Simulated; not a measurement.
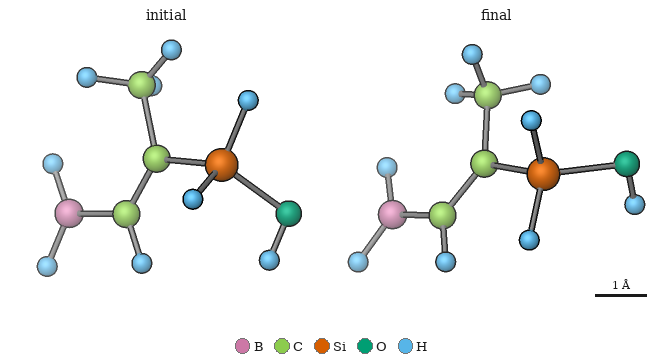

The structure of C3H9BOSi before (left) and after (right) a relaxation, at one scale.

Style: ball-and-stick. Shown from a free direction.

The run was meant to prepare an end point of a later path (torsion) calculation, from a guessed geometry; whether the relaxed structure still is that end point isn't judged here.

Method: RKS PBE-D4/STO-3G. Set-up: no spin polarisation; force threshold 0.015 eV/Å; at most 40 steps.

Q: What changed between the two?

A: The relaxation stopped without meeting its thresholds, so the last structure isn't shown to be converged. It used up its limit of 40 steps. After 31 accepted moves (39 points after the start) the energy has fallen by 13.1 kcal/mol. Largest force component: 3.6 eV/Å at the start, 0.024 eV/Å at the end. The line search rejected the trial steps at points 4, 11, 12, 19, 20, 28, 34, 38 of the run, counted from 0. The largest move after the best rigid fit is that of an H atom, 1.40 Å. Largest moves by element: H 1.40 Å, O 1.03 Å, C 0.39 Å, Si 0.30 Å, B 0.16 Å. Among the contacts that change: B–C 1.625 → 1.530 Å, C–C 1.600 → 1.535 Å, C–H 1.045 → 1.110 Å, C–Si 1.843 → 1.899 Å. Bond angles that change, for instance: H–B–H 124.1° → 118.3°, C–C–H 104.2° → 109.9°, O–Si–H 107.8° → 113.3°. Among other motions, groups turn about C–C by about 55°, C–Si by about 55°.

Limits of the set-up: STO-3G is a minimal basis, so the numbers are rough.

The PBE-D4/STO-3G relaxation behind this (15 atoms in its input) lasted 2.2 min of wall time on one thread of Arm Neoverse V2, with a peak memory of 0.15 GiB. Launch command: `dft run input.yaml --threads 1 --pin off --max-ram 2048MiB --backend cpu --events-out ev --progress --plain --runs-dir out`. The host was shared with other jobs. The program was a development build.
